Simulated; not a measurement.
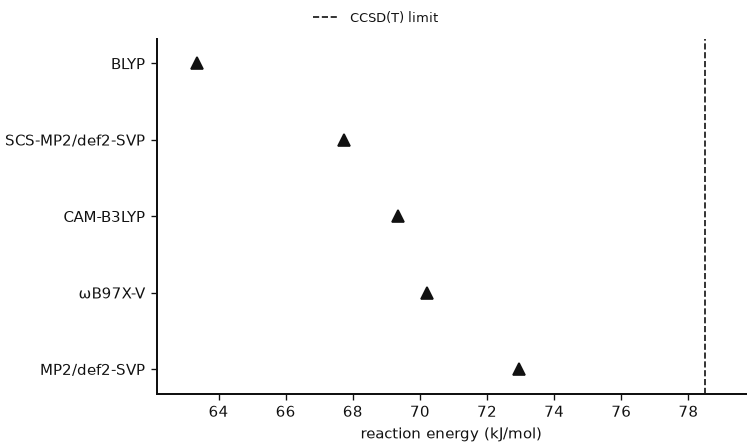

Electronic reaction energy of C₄H₉FO (CCOCCF) + AlBH₄O ([BH2][AlH][OH]) → CH₆AlBO ([BH2][AlH][O]C) + C₃H₇FO (COCCF) (SMILES in brackets) at several levels (functionals in def2-TZVPP unless a basis is named), isolated molecules at PBE0-D4 triple-zeta geometries, minima by their frequencies, no zero-point or thermal terms. The line is frozen-core CCSD(T) at the basis limit (MP2 extrapolated from triple and quadruple zeta, plus CCSD(T) less MP2 in a smaller set). No dispersion term is added to BLYP and CAM-B3LYP. The distance of SCS-MP2/def2-SVP and MP2/def2-SVP to the limit includes basis error.

Q: Which level comes closest to the line (CCSD(T) limit), and which misses most?

A: Closest MP2/def2-SVP (72.9 kJ/mol), against 78.5 kJ/mol; farthest BLYP (63.4 kJ/mol).

Q: What do zero-point energy and temperature add?

A: Zero-point change 0.3 kJ/mol; at 298.15 K and 1 bar the CCSD(T) limit plus thermal terms gives an enthalpy of reaction of 79.5 and a free energy of 75.8 kJ/mol (harmonic PBE0-D4 modes, ideal gas).

Caveats: one conformer of each flexible molecule.
